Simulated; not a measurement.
## How methods differ on C2H6Cl2Si (SMILES C[Si](C)(Cl)Cl)

The species is C2H6Cl2Si (11 atoms), meant as a singlet with charge 0. As SMILES, `C[Si](C)(Cl)Cl`. Geometry: optimised at B3LYP/def2-SVP.

```xyz
11

C    -1.4865    0.2621    0.5745
Si    0.0501    0.4064   -0.4770
C     1.4251   -0.7598    0.0098
Cl   -0.4657    0.0353   -2.4650
Cl    0.7617    2.3644   -0.3517
H    -1.2524    0.4785    1.6294
H    -2.2566    0.9730    0.2381
H    -1.9029   -0.7562    0.5093
H     1.7392   -0.5715    1.0492
H     2.2993   -0.6260   -0.6455
H     1.0886   -1.8062   -0.0709
```

Quantity: the adiabatic electron affinity (to the doublet anion, shapes relaxed at B3LYP/def2-SVP, no zero-point term), in eV. The values are calculated.

The electron affinity is E(neutral) − E(anion): positive where the electron is bound.

```csv
level,kind,program,value (eV),less CCSD(T)/def2-SVP,CPU time (all runs)
HF/def2-SVP,Hartree–Fock,unnamed code,-1.90,-0.25,2.9 s
PBE/def2-SVP,GGA,unnamed code,-1.20,+0.45,4.8 s
r2SCAN/def2-SVP,meta-GGA,unnamed code,-1.15,+0.50,9.8 s
B3LYP/def2-SVP,global hybrid,unnamed code,-1.26,+0.39,6.6 s
wB97M-V/def2-SVP,range-separated hybrid,unnamed code,-1.47,+0.18,24 s
MP2/def2-SVP,perturbation theory,unnamed code,-1.74,-0.09,3.5 s
CCSD(T)/def2-SVP,coupled cluster or CI,unnamed code,-1.65,0.00,47 s
```

CCSD(T)/def2-SVP is the highest level here, not the true value. The values span -1.90 to -1.15 eV. Negative values mean that the anion is unbound at that level; they are set by how diffuse the basis is and aren't properties of the molecule. CPU times are rough (shared hosts): they show what a rung costs within a factor of a few.

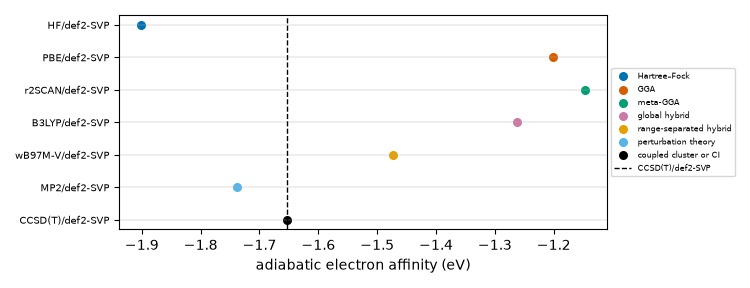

The values of the table, level by level.

Hardware used for the timed runs behind this: one thread of Intel Xeon 6975P-C (Granite Rapids). The machines were shared with other jobs. The program was a development build.
